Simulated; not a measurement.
# H6C5: structure and electronic properties, part 3 of 3

This session takes H6C5 and sets out to find the equilibrium cell.

DFT PBE+D3(BJ), scalar-relativistic, plane waves, PAW. The steps go on from the part before.

### Step 4. The relaxation

Contents of input.yaml:

```yaml
crystal:
  lattice:
    - [7.9366929457, 4.5822518103, 1.8505839983]
    - [-7.9366929457, 4.5822518103, 1.8505839983]
    - [0.0, -9.1645036157, 1.8505840107]
  atoms:
    - { symbol: C, position: [0.3392033749, 0.2409390949, 0.7945166185] }
    - { symbol: C, position: [0.6607966251, 0.7590609051, 0.2054833815] }
    - { symbol: C, position: [0.7945166185, 0.3392033749, 0.2409390949] }
    - { symbol: C, position: [0.2054833815, 0.6607966251, 0.7590609051] }
    - { symbol: C, position: [0.2409390949, 0.7945166185, 0.3392033749] }
    - { symbol: C, position: [0.7590609051, 0.2054833815, 0.6607966251] }
    - { symbol: C, position: [0.2839926769, 0.3070583306, 0.9074733547] }
    - { symbol: C, position: [0.7160073231, 0.6929416694, 0.0925266453] }
    - { symbol: C, position: [0.9074733547, 0.2839926769, 0.3070583306] }
    - { symbol: C, position: [0.0925266453, 0.7160073231, 0.6929416694] }
    - { symbol: C, position: [0.3070583306, 0.9074733547, 0.2839926769] }
    - { symbol: C, position: [0.6929416694, 0.0925266453, 0.7160073231] }
    - { symbol: C, position: [0.5551396593, 0.4337728276, 0.8866773576] }
    - { symbol: C, position: [0.4448603407, 0.5662271724, 0.1133226424] }
    - { symbol: C, position: [0.8866773576, 0.5551396593, 0.4337728276] }
    - { symbol: C, position: [0.1133226424, 0.4448603407, 0.5662271724] }
    - { symbol: C, position: [0.4337728276, 0.8866773576, 0.5551396593] }
    - { symbol: C, position: [0.5662271724, 0.1133226424, 0.4448603407] }
    - { symbol: H, position: [0.7857718533, 0.9609130761, 0.3656650924] }
    - { symbol: H, position: [0.2142281467, 0.0390869239, 0.6343349076] }
    - { symbol: H, position: [0.3656650924, 0.7857718533, 0.9609130761] }
    - { symbol: H, position: [0.6343349076, 0.2142281467, 0.0390869239] }
    - { symbol: H, position: [0.9609130761, 0.3656650924, 0.7857718533] }
    - { symbol: H, position: [0.0390869239, 0.6343349076, 0.2142281467] }
    - { symbol: H, position: [0.8859176772, 0.844237831, 0.1663258215] }
    - { symbol: H, position: [0.1140823228, 0.155762169, 0.8336741785] }
    - { symbol: H, position: [0.1663258215, 0.8859176772, 0.844237831] }
    - { symbol: H, position: [0.8336741785, 0.1140823228, 0.155762169] }
    - { symbol: H, position: [0.844237831, 0.1663258215, 0.8859176772] }
    - { symbol: H, position: [0.155762169, 0.8336741785, 0.1140823228] }
    - { symbol: H, position: [0.4031507305, 0.6193674116, 0.2026661504] }
    - { symbol: H, position: [0.5968492695, 0.3806325884, 0.7973338496] }
    - { symbol: H, position: [0.2026661504, 0.4031507305, 0.6193674116] }
    - { symbol: H, position: [0.7973338496, 0.5968492695, 0.3806325884] }
    - { symbol: H, position: [0.6193674116, 0.2026661504, 0.4031507305] }
    - { symbol: H, position: [0.3806325884, 0.7973338496, 0.5968492695] }
    - { symbol: C, position: [0.3627893608, 0.3627893608, 0.3627893608] }
    - { symbol: C, position: [0.6372106392, 0.6372106392, 0.6372106392] }
    - { symbol: H, position: [0.2406685363, 0.3638798454, 0.2692247175] }
    - { symbol: H, position: [0.7593314637, 0.6361201546, 0.7307752825] }
    - { symbol: H, position: [0.2692247175, 0.2406685363, 0.3638798454] }
    - { symbol: H, position: [0.7307752825, 0.7593314637, 0.6361201546] }
    - { symbol: H, position: [0.3638798454, 0.2692247175, 0.2406685363] }
    - { symbol: H, position: [0.6361201546, 0.7307752825, 0.7593314637] }
basis:
  ecutwfc: 420
kpoints:
  mp_grid: { grid: [6, 6, 6] }
hamiltonian:
  xc: pbe
  dispersion: d3bj
scf:
  occupations: { method: gaussian, width: 0.02 }
output:
  forces: true
  stress: true
  eigenvalues: true
  write_density: true
  write_potential: true
  elf: true
  volumetric_format: npy
relax:
  adjacent_minimum: "off"
  f_tol: 0.005
  max_steps: 80
  cell: { stress_tol: 0.05 }
```

Launch:

```console
$ dft run input.yaml --threads 8 --pin off --max-ram 22528MiB --backend cpu --events-out ev --progress --plain --runs-dir out
```

The log of the run:

```text
Warning: RAYON_NUM_THREADS=8 ignored (pool sized by the plan → 8); use --threads N
Engine: dft, aarch64-unknown-linux-gnu
Pseudopotentials: kind: paw
Pseudopotential: C, paw, valence charge 4, recommended cutoff 420 eV (normal), C.paw
Pseudopotential: H, paw, valence charge 1, recommended cutoff 420 eV (normal), H.paw
Functional definition: PBE
  parameter kappa = 0.804
  parameter beta = 0.06672455060314922
  exchange = pbe_x(kappa = kappa, mu = beta*pi^2/3)
  correlation = pbe_c(beta = beta)
Crystal: 44 atoms, lattice volume = 403.811 Å³
Basis set: ecut = 420 eV, 7945 PW (Γ), exchange–correlation on 128×128×128 points (8 copies of the dense FFT grid, shifted against one another)
Bands: 96, of which v1, the nominal top of the filled ones, is band 52 counted from 1 (51 counted from 0)
Symmetry: 6 space group operations
Space group: R-3 (ITA 148), of the structure as read, at distance tolerance 7.4e-5 Å
k-points: 40 of 216
Non-local potential: C, projectors of the file, l = 0: 2, l = 1: 2, l = 2: 1
Non-local potential: H, projectors of the file, l = 0: 2, l = 1: 1
PAW form: soft (Blöchl's): semilocal exchange-correlation on the pseudo side does not see the compensation charge
PAW one-centre angular grid: C, 110 points (default); XC on 64 Gauss nodes
PAW one-centre angular grid: H, 110 points (default); XC on 64 Gauss nodes
Initial density: superposition of atomic densities (neutral atoms: chi_scale 0, normalization atom), corrected by the library's trained network
Initial wavefunctions: pseudopotential atomic-orbital guess
Functional: x = pbe(κ = 0.804, μ = 0.2195149727645171), c = pbe(β = 0.06672455060314922)
SCF iter   1: F=—  HF=-5405.576618 eV  |F-HF|=—  |Δ(HF+E_count)|=         —  Δρ=2.59e-3  dr2=4.33e-2  ethr=1.77e-3  ⟨swp⟩=6.3  Hψ=17795  notcnv=0  defer=528
preconditioner: auto → Resta (q_TF=auto, 2.176 Å⁻¹)  ε∞=2.5  [insulator: Δε(μ)=4.391 eV  Ē_g=15.187 eV  σ=0.020 eV  W_gap=1.00  n_scr=72 (ndim 8)  ℏωp=18.8 eV  f_vac=0.048  D(μ)=0.00/eV (n_scr^D=0)  ε∞_Penn≈2.5]
SCF iter   2: F=—  HF=-5405.578044 eV  |F-HF|=—  |Δ(HF+E_count)|=   1.43e-3  Δρ=1.22e-3  dr2=6.68e-3  ethr=4.17e-5  ⟨swp⟩=2.1  Hψ=6545  notcnv=0  defer=1511
SCF iter   3: F=—  HF=-5405.580509 eV  |F-HF|=—  |Δ(HF+E_count)|=   2.47e-3  Δρ=4.21e-4  dr2=8.50e-4  ethr=6.42e-6  ⟨swp⟩=2.0  Hψ=4051  notcnv=0  defer=1511
SCF iter   4: F=—  HF=-5405.580950 eV  |F-HF|=—  |Δ(HF+E_count)|=   4.41e-4  Δρ=1.20e-4  dr2=1.00e-4  ethr=8.17e-7  ⟨swp⟩=2.6  Hψ=4169  notcnv=0  defer=1511
SCF iter   5: F=—  HF=-5405.581208 eV  |F-HF|=—  |Δ(HF+E_count)|=   2.58e-4  Δρ=4.72e-5  dr2=1.09e-5  ethr=9.61e-8  ⟨swp⟩=2.0  Hψ=4105  notcnv=0  defer=1511
SCF iter   6: F=—  HF=-5405.581214 eV  |F-HF|=—  |Δ(HF+E_count)|=   5.47e-6  Δρ=1.61e-5  dr2=1.17e-6  ethr=1.05e-8  ⟨swp⟩=2.0  Hψ=4289  notcnv=0  defer=1511
SCF iter   7: F=-5405.581214 eV  HF=-5405.581214 eV  |F-HF|=5.51e-8  |Δ(HF+E_count)|=   4.56e-7  Δρ=2.91e-6  dr2=3.63e-8  ethr=9.62e-11  ⟨swp⟩=16.6  Hψ=33138  notcnv=0
SCF 1 converged in 7 iterations: F = -5405.581214 eV  dr2 = 3.63e-8
relax step   1: F+E_penalty+E_count = -5405.58121431 eV  Δ(F+E_penalty+E_count) = +0.000e0 eV  max|allowed force component| = 8.568e-3 eV/Å  Δτ_max = 0.0000 Å  P = -0.067 GPa  Ω = 403.811 Å³  (7 SCF iters, dr2 threshold 1.00e-7 eV, accepted)
[... 14 lines left out ...]
relax step   2: F+E_penalty+E_count = -5405.58957924 eV  Δ(F+E_penalty+E_count) = -8.365e-3 eV  max|allowed force component| = 5.742e-3 eV/Å  Δτ_max = 0.0110 Å  P = -0.005 GPa  Ω = 400.583 Å³  energy of the carried Pulay correction = +7.698e-3 eV  (7 SCF iters, dr2 threshold 1.28e-8 eV, accepted)
[... 12 lines left out ...]
relax step   3: F+E_penalty+E_count = -5405.58855362 eV  Δ(F+E_penalty+E_count) = +1.026e-3 eV  max|allowed force component| = 1.990e-3 eV/Å  Δτ_max = 0.0051 Å  P = -0.002 GPa  Ω = 401.057 Å³  energy of the carried Pulay correction = +6.565e-3 eV  (7 SCF iters, accepted)
[... 8 lines left out ...]
relax step   4: F+E_penalty+E_count = -5405.58227383 eV  Δ(F+E_penalty+E_count) = +6.280e-3 eV  max|allowed force component| = 2.150e-3 eV/Å  Δτ_max = 0.0000 Å  P = -0.021 GPa  Ω = 401.057 Å³  stress off target by 2.39e-2 GPa  SCF on the basis re-selected at this cell (its energy is not comparable with the rows above)  (4 SCF iters)
basis re-selected at this cell: Δ(F+E_penalty+E_count) = +6.280e-3 eV, ΔP = -0.019 GPa vs the last step (what re-selecting the basis moved, of the pressure what is left beyond the Pulay correction that the steps carried, after the strain that the cell walked since its last selection, with what the two solves' SCF thresholds leave and, on support functions, any second-order correction that the steps lacked; it is no measure of the basis error at this ecutwfc). This SCF's stress stands 2.39e-2 GPa from its target on what of the cell is left free (relax.cell.stress_tol is 5.00e-2 GPa) and its largest allowed force component is 2.15e-3 eV/Å (relax.f_tol is 5.00e-3 eV/Å): within both
SCF converged after 4 iterations
Free energy (F): -5405.582274 eV
Harris-Foulkes:  -5405.582274 eV  (|F-HF|=2.73e-12)
Internal energy: -5405.582274 eV  (E = F + TS)
E sigma→0 (E₀):  -5405.582274 eV
Fermi energy:    1.826777 eV
--- Per-component energies (eV) ---
  E_band       = -652.949192
  E_kinetic    = 2142.273627
  E_local      = -5120.910505  (includes V_loc(G=0)·N_el)
  E_nonlocal   = 589.482140
  E_hartree    = 1676.029659
  E_xc         = -1173.432920
  E_vxc        = -1462.450582  (∫ρ·V_xc dr)
  E_paw        = -2000.909479  (= ΣΔE_a)
  E_vpaw       = -153.370673  (= ΣTr[D̂ρ^β])
  E_aug_tail   = -0.032583  (compensation charges beyond the density's cutoff)
  E_ewald      = -1515.034094
  E_disp       = -3.048118  (pairwise vdW)
  E_smearing   = -0.000000  (= −TS)
  E_closure    = 0.000000  (closes the sum)
  Σ components = -5405.582274   (vs F -5405.582274, Δ=0.00e0)
--- Forces (eV/Å), atoms counted from 1 ---
  atom   1  C     -0.00201969     0.00036994    -0.00070230
  atom   2  C      0.00201969    -0.00036994     0.00070230
  atom   3  C      0.00068947    -0.00193407    -0.00070230
  atom   4  C     -0.00068947     0.00193407     0.00070230
  atom   5  C      0.00133022     0.00156414    -0.00070230
  atom   6  C     -0.00133022    -0.00156414     0.00070230
  atom   7  C      0.00206661     0.00002878     0.00085255
  atom   8  C     -0.00206661    -0.00002878    -0.00085255
  atom   9  C     -0.00105823     0.00177535     0.00085255
  atom  10  C      0.00105823    -0.00177535    -0.00085255
  atom  11  C     -0.00100838    -0.00180413     0.00085255
  atom  12  C      0.00100838     0.00180413    -0.00085255
  atom  13  C      0.00128891    -0.00100704     0.00074107
  atom  14  C     -0.00128891     0.00100704    -0.00074107
  atom  15  C      0.00022767     0.00161975     0.00074107
  atom  16  C     -0.00022767    -0.00161975    -0.00074107
  atom  17  C     -0.00151658    -0.00061271     0.00074107
  atom  18  C      0.00151658     0.00061271    -0.00074107
  atom  19  H      0.00030617    -0.00028725     0.00018772
  atom  20  H     -0.00030617     0.00028725    -0.00018772
  atom  21  H      0.00009568     0.00040878     0.00018772
  atom  22  H     -0.00009568    -0.00040878    -0.00018772
  atom  23  H     -0.00040185    -0.00012152     0.00018772
  atom  24  H      0.00040185     0.00012152    -0.00018772
  atom  25  H     -0.00065904     0.00017833    -0.00049938
  atom  26  H      0.00065904    -0.00017833     0.00049938
  atom  27  H      0.00017508    -0.00065991    -0.00049938
  atom  28  H     -0.00017508     0.00065991     0.00049938
  atom  29  H      0.00048396     0.00048158    -0.00049938
  atom  30  H     -0.00048396    -0.00048158     0.00049938
  atom  31  H      0.00019543     0.00064640     0.00009806
  atom  32  H     -0.00019543    -0.00064640    -0.00009806
  atom  33  H     -0.00065751    -0.00015395     0.00009806
  atom  34  H      0.00065751     0.00015395    -0.00009806
  atom  35  H      0.00046208    -0.00049245     0.00009806
  atom  36  H     -0.00046208     0.00049245    -0.00009806
  atom  37  C      0.00000000     0.00000000     0.00214993
  atom  38  C     -0.00000000    -0.00000000    -0.00214993
  atom  39  H      0.00041451    -0.00002368     0.00015635
  atom  40  H     -0.00041451     0.00002368    -0.00015635
  atom  41  H     -0.00018675     0.00037081     0.00015635
  atom  42  H      0.00018675    -0.00037081    -0.00015635
  atom  43  H     -0.00022776    -0.00034714     0.00015635
  atom  44  H      0.00022776     0.00034714    -0.00015635
  max |Σ_I F_I| component: 7.59e-19 eV/Å
--- Stress (GPa, compression-positive) ---
       -0.019046      -0.000002       0.000000
        0.000002      -0.019046      -0.000000
       -0.000000      -0.000000      -0.023873
  P = ⅓ Tr σ = -0.0207 GPa (-0.207 kbar)
--- Band table (eV; the first three rows and the last of 40) ---
  k-point 0: bands = ["-15.6350", "-15.4904", "-15.4904", "-12.8968", "-12.7853", "-12.7592", "-12.7592", "-12.6163", "-12.6058", "-12.6058", "-9.2621", "-9.1858", "-9.1858", "-9.1371", "-9.0323", "-8.9959", "-8.9959", "-7.4283", "-7.1095", "-7.1095", "-5.5454", "-5.5454", "-5.4393", "-5.1986", "-5.1986", "-5.1961", "-5.1415", "-5.1415", "-4.9080", "-4.3951", "-4.3951", "-4.2434", "-4.2434", "-4.1950", "-3.4493", "-3.1609", "-3.0962", "-3.0962", "-2.6173", "-2.6173", "-2.5252", "-2.4897", "-2.4460", "-2.4460", "-2.2882", "-2.2882", "-0.9095", "-0.9095", "-0.8375", "-0.6624", "-0.5017", "-0.5017", "4.0304", "4.0304", "4.0323", "4.7270", "4.7270", "5.0636", "5.3383", "6.7154", "6.7154", "6.8295", "6.8295", "7.4791", "7.9896", "8.0822", "8.1384", "8.1384", "8.2365", "8.6500", "8.6500", "9.0275", "9.0275", "9.2071", "9.6632", "9.7857", "9.7857", "9.8848", "9.8848", "10.2498", "10.2498", "10.2631", "10.7035", "11.0780", "11.0780", "11.2987", "11.2987", "11.3340", "11.3340", "11.7472", "11.9381", "11.9381", "11.9750", "12.0353", "12.1784", "12.2149"]
[... 3 lines left out ...]
--- Relaxed structure (3 steps of the walk, 3 accepted, 1 SCFs on fresh bases) ---
  F+E_penalty+E_count = -5405.58227383 eV   max|allowed force component| = 2.150e-3 eV/Å   (the final SCF, on the basis selected at the relaxed cell)
  cell:  # Å, volume = 401.0572 Å³
    - [7.916720448368233, 4.570720683612745, 1.8472472521923506]
    - [-7.916720448368233, 4.570720683612745, 1.8472472521923506]
    - [-1.393093175619192e-19, -9.141441362280496, 1.8472472644279543]
  atoms:
    - { symbol: C, position: [0.33871828840873514, 0.2403738392435995, 0.7939922963926485] }
    - { symbol: C, position: [0.6612817115912649, 0.7596261607564004, 0.20600770360735143] }
    - { symbol: C, position: [0.7939922963926485, 0.3387182884087351, 0.2403738392435994] }
    - { symbol: C, position: [0.20600770360735132, 0.6612817115912649, 0.7596261607564005] }
    - { symbol: C, position: [0.24037383924359948, 0.7939922963926486, 0.3387182884087351] }
    - { symbol: C, position: [0.7596261607564005, 0.20600770360735138, 0.6612817115912648] }
    - { symbol: C, position: [0.28415679941000727, 0.30691309830234725, 0.9080977088269144] }
    - { symbol: C, position: [0.7158432005899927, 0.6930869016976529, 0.09190229117308546] }
    - { symbol: C, position: [0.9080977088269144, 0.28415679941000715, 0.30691309830234714] }
    - { symbol: C, position: [0.09190229117308563, 0.7158432005899928, 0.6930869016976527] }
    - { symbol: C, position: [0.3069130983023471, 0.9080977088269142, 0.2841567994100071] }
    - { symbol: C, position: [0.6930869016976529, 0.09190229117308574, 0.7158432005899928] }
    - { symbol: C, position: [0.5545793625122958, 0.433360892096482, 0.8856331314120505] }
    - { symbol: C, position: [0.4454206374877042, 0.566639107903518, 0.11436686858794948] }
    - { symbol: C, position: [0.8856331314120506, 0.5545793625122959, 0.433360892096482] }
    - { symbol: C, position: [0.11436686858794948, 0.44542063748770416, 0.566639107903518] }
    - { symbol: C, position: [0.433360892096482, 0.8856331314120505, 0.5545793625122957] }
    - { symbol: C, position: [0.566639107903518, 0.11436686858794948, 0.4454206374877042] }
    - { symbol: H, position: [0.7867437767862459, 0.9619375973138188, 0.36674158456491] }
    - { symbol: H, position: [0.21325622321375418, 0.03806240268618116, 0.63325841543509] }
    - { symbol: H, position: [0.36674158456491, 0.7867437767862457, 0.9619375973138189] }
    - { symbol: H, position: [0.6332584154350898, 0.21325622321375412, 0.03806240268618105] }
    - { symbol: H, position: [0.9619375973138189, 0.36674158456491024, 0.786743776786246] }
    - { symbol: H, position: [0.03806240268618111, 0.6332584154350899, 0.21325622321375418] }
    - { symbol: H, position: [0.8855477355110775, 0.8444770848497736, 0.16512034058404484] }
    - { symbol: H, position: [0.1144522644889226, 0.1555229151502264, 0.8348796594159551] }
    - { symbol: H, position: [0.165120340584045, 0.8855477355110775, 0.8444770848497737] }
    - { symbol: H, position: [0.8348796594159551, 0.11445226448892265, 0.15552291515022643] }
    - { symbol: H, position: [0.8444770848497738, 0.165120340584045, 0.8855477355110773] }
    - { symbol: H, position: [0.15552291515022626, 0.8348796594159551, 0.11445226448892248] }
    - { symbol: H, position: [0.40409619830033056, 0.6201115380589675, 0.20445039953485283] }
    - { symbol: H, position: [0.5959038016996695, 0.37988846194103265, 0.795549600465147] }
    - { symbol: H, position: [0.2044503995348529, 0.4040961983003306, 0.6201115380589675] }
    - { symbol: H, position: [0.795549600465147, 0.5959038016996693, 0.37988846194103243] }
    - { symbol: H, position: [0.6201115380589675, 0.20445039953485286, 0.40409619830033056] }
    - { symbol: H, position: [0.37988846194103254, 0.7955496004651471, 0.5959038016996693] }
    - { symbol: C, position: [0.3625776196805561, 0.3625776196805561, 0.3625776196805561] }
    - { symbol: C, position: [0.6374223803194439, 0.6374223803194439, 0.6374223803194438] }
    - { symbol: H, position: [0.2398059104368411, 0.36363862779022854, 0.26944059836280404] }
    - { symbol: H, position: [0.7601940895631588, 0.6363613722097714, 0.7305594016371958] }
    - { symbol: H, position: [0.2694405983628041, 0.23980591043684119, 0.3636386277902286] }
    - { symbol: H, position: [0.730559401637196, 0.7601940895631589, 0.6363613722097716] }
    - { symbol: H, position: [0.36363862779022854, 0.2694405983628041, 0.23980591043684107] }
    - { symbol: H, position: [0.6363613722097714, 0.7305594016371959, 0.7601940895631589] }
```

Wall time 65 s (8 threads of Arm Neoverse V2, shared host); peak memory 2.6 GiB.

Relaxation path:

```
step  energy from step 1 (eV/cell)  largest force component (eV/Å)  pressure (GPa)  volume (Å³)
   1                        0.0000                          0.0086           -0.07       403.81
   2                       -0.0084                          0.0057           -0.01       400.58
   3                       -0.0073                          0.0020            0.00       401.06
   4                       -0.0011                          0.0022           -0.02       401.06
```

Step 1 is the start. Step 4 repeats the geometry before it on a plane-wave basis chosen anew for that cell, so its energy need not be comparable with the rows above.

|  | before | after | change |
| --- | --- | --- | --- |
| a (Å) | 9.349 | 9.326 | -0.2 % |
| b (Å) | 9.349 | 9.326 | -0.2 % |
| c (Å) | 9.349 | 9.326 | -0.2 % |
| volume (Å³/atom) | 9.18 | 9.11 | -0.7 % |
| shortest distance (Å) | 1.089 | 1.089 | 0.0 % |
| space group (0.01 Å) | R-3 | R-3 | same |

Forces and stress were held to the start's 6 operations: a distortion of lower symmetry was not tested.

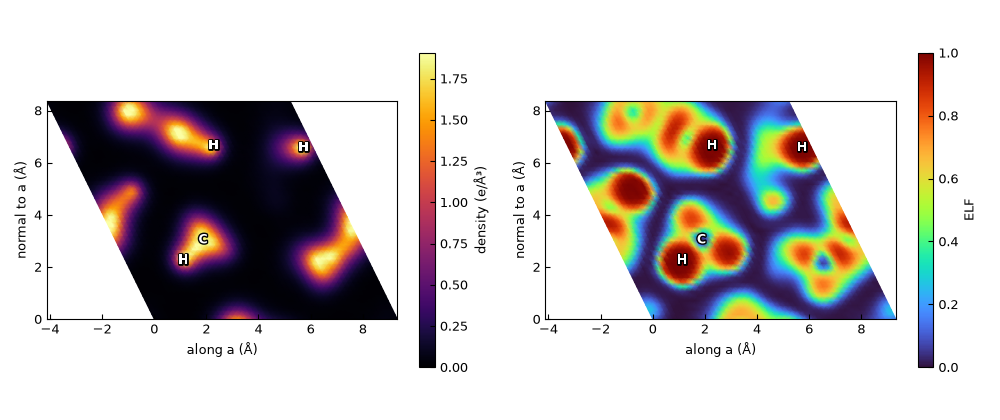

Density (left) and ELF (right) in a lattice plane of the grid's cell (edges 9.33 and 9.33 Å, at 0.364 of the third edge), which holds H and C. Only atoms in the plane are labelled; the density scale stops at 1.91 e/Å³. Both are smooth fields of the valence electrons: close to the nuclei they are not physical.

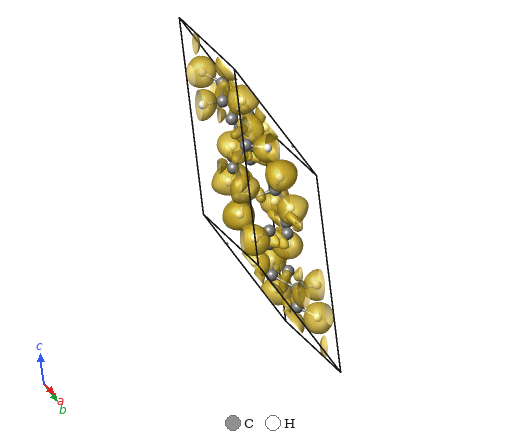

Surface of ELF = 0.85, drawn in one cell.

Maxima of ELF outside the ion cores: 1.00 at H; 0.95 on the C–C line, 0.7 Å from C.

### Step 5. Summary of results

This closing draws on all 3 parts. Changes of volume or cell count from the first structure of part 1.

```
                   quantity                                                                         value
relaxed cell (conventional)  a = 15.833 Å, b = 15.833 Å, c = 5.542 Å, α = 90.00°, β = 90.00°, γ = 120.00°
       space group (0.01 Å)                                                                 R-3 (No. 148)
                     volume                                                                  9.11 Å³/atom
```

In words: The relaxed volume is 2.5 % smaller than at the start.
